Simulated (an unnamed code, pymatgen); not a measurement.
**What cell gives these lines?**

The list is the powder pattern of one crystalline phase, taken with X-rays of λ = 0.2066 Å. Its formula is Fe2Co3O2.

The pattern is calculated, not measured: kinematic powder X-ray diffraction, neutral independent atoms without anomalous dispersion, Lorentz-polarisation factor of an unpolarised beam without monochromator (pymatgen; no thermal factor). In this Laue class inequivalent planes fall at the same angle; a line is named by one strong member, which may differ between radiations. Listed are lines of intensity 1 or more between 0° and 13°, the first 28.

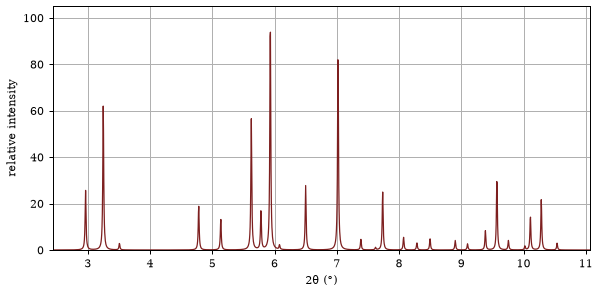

| 2θ (°) | I |
| --- | --- |
| 2.965 | 25.7 |
| 3.249 | 62.3 |
| 3.509 | 2.8 |
| 4.782 | 19.1 |
| 5.137 | 13.3 |
| 5.627 | 56.5 |
| 5.782 | 16.7 |
| 5.932 | 100.0 |
| 6.080 | 2.0 |
| 6.500 | 27.7 |
| 7.020 | 85.5 |
| 7.387 | 4.5 |
| 7.622 | 1.0 |
| 7.737 | 25.1 |
| 8.072 | 1.6 |
| 8.073 | 3.9 |
| 8.287 | 3.2 |
| 8.498 | 5.1 |
| 8.903 | 4.1 |
| 9.100 | 1.3 |
| 9.101 | 1.4 |
| 9.387 | 8.3 |
| 9.572 | 31.4 |
| 9.757 | 4.0 |
| 10.022 | 1.7 |
| 10.110 | 14.7 |
| 10.285 | 21.7 |
| 10.539 | 2.9 |

Q: What are the crystal system, the lattice parameters and the possible space groups?

A cell with hexagonal axes accounts for every line: 1/d² = 4(h² + hk + k²)/(3a²) + l²/c². Least squares over the listed lines gives 4/(3a²) = 0.054359 and 1/c² = 0.008367 Å⁻².

| 2θ (°) | 1/d² obs | hkl | 1/d² calc |
| --- | --- | --- | --- |
| 2.965 | 0.06273 | 101 | 0.06273 |
| 3.249 | 0.07531 | 003 | 0.07530 |
| 3.509 | 0.08785 | 012 | 0.08783 |
| 4.782 | 0.16310 | 110 | 0.16308 |
| 5.137 | 0.18820 | 104 | 0.18823 |
| 5.627 | 0.22579 | 021 | 0.22580 |
| 5.782 | 0.23839 | 113 | 0.23838 |
| 5.932 | 0.25090 | 202 | 0.25090 |
| 6.080 | 0.26357 | 015 | 0.26353 |
| 6.500 | 0.30120 | 006 | 0.30121 |
| 7.020 | 0.35126 | 024 | 0.35131 |
| 7.387 | 0.38889 | 211 | 0.38888 |
| 7.622 | 0.41399 | 122 | 0.41398 |
| 7.737 | 0.42656 | 205 | 0.42661 |

(The table shows the first 14 lines; the rest index alike.) Cell: a = 4.953 Å, c = 10.932 Å; volume 232.2 Å³.

All indices obey -h+k+l=3n, so the lattice is rhombohedrally centred (R). The space group sets no further condition on zones or rows. Absences alone leave R3, R-3, R32, R3m and R-3m; intensities must choose among them.

In the model, 3 formula units of Fe2Co3O2 fill the cell, 11.1 Å³ a site, density 6.87 g/cm³.

The structure behind the pattern is Fe2Co3O2 in R-3m (no. 166):

| site | atom | x | y | z |
| --- | --- | --- | --- | --- |
| 9d | Co | 1/3 | 1/6 | 1/6 |
| 3b | Fe | 1/3 | 2/3 | 1/6 |
| 3a | Fe | 0 | 0 | 0 |
| 6c | O | 1/3 | 2/3 | 0.9422 |

A made-up structure: cell and coordinates come from a PBEsol relaxation of a made-up starting structure.

Measured cost of the runs behind these results (Fe2Co3O2), all on 4 threads of Arm Neoverse V2, shared host:

| program | run | level | atoms | k-mesh | cutoff | wall time |
| --- | --- | --- | --- | --- | --- | --- |
| pymatgen | X-ray powder pattern | – | – | – | – | 1.2 s |
| unnamed code | cell relaxation | PBEsol, spin-polarised | 7 | 8×8×8 | 420 eV | 3.2 min |

[A formula made up here can match a known compound.]
